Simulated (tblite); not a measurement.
Run report: H$_{2}$O, frequency calculation

The run: frequency calculation of H$_{2}$O (water), SMILES O. Method and program: GFN2-xTB harmonic vibrations, gas phase (tblite 0.8.0).

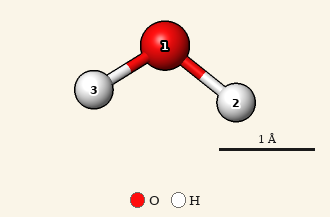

The structure (ball-and-stick view, seen at a tilt; atoms are numbered from 1 in the order of the input).

**Input**
```
{"job": {"kind": "ir", "xc": "GFN2-xTB", "basis": "xTB"}, "charge": 0, "multiplicity": 1}
O      0.010365     0.377659    -0.005300
H     -0.765734    -0.185763    -0.022359
H      0.778330    -0.196972     0.002552
```

The first line tells a small driver script what to run in tblite; the rest is the geometry in Å.

Run as:
```bash
OMP_NUM_THREADS=1 python <driver script> task.json out
```

**The program's output**
```
mode    cm-1     km/mol
  1    1539.4    133.26
  2    3643.6      6.77
  3    3651.9     16.45
ZPE 52.844  H(298)-E 62.771  G(298)-E 6.537 kJ/mol  S 188.61 J/(mol K)
```

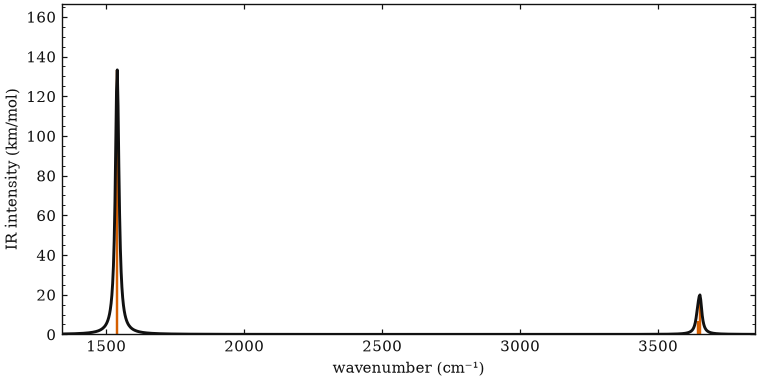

Harmonic infrared spectrum, unscaled: sticks (degenerate modes added up, dark ones marked on the axis) with a Lorentzian envelope of 16 cm⁻¹ full width, scaled to the tallest stick. 3 modes from 1539 to 3652 cm⁻¹, none imaginary. The strongest line is at 1539 cm⁻¹ (133 km/mol). All modes, in cm⁻¹ (km/mol): 1539 (133), 3644 (6.8), 3652 (16.4).

**Results in brief**

| quantity | value |
| --- | --- |
| outcome | converged |
| total energy | −137.9765 eV |
| zero-point energy | 12.6300 kcal/mol |
| hardware | 1 CPU thread, shared host |
| peak memory | 0.19 GiB |

Cost: the GFN2-xTB harmonic vibrations run behind this (3 atoms in its input) took 0.05 s of wall time on one thread of Arm Neoverse V1. The machine was shared with other jobs, which can slow a run.
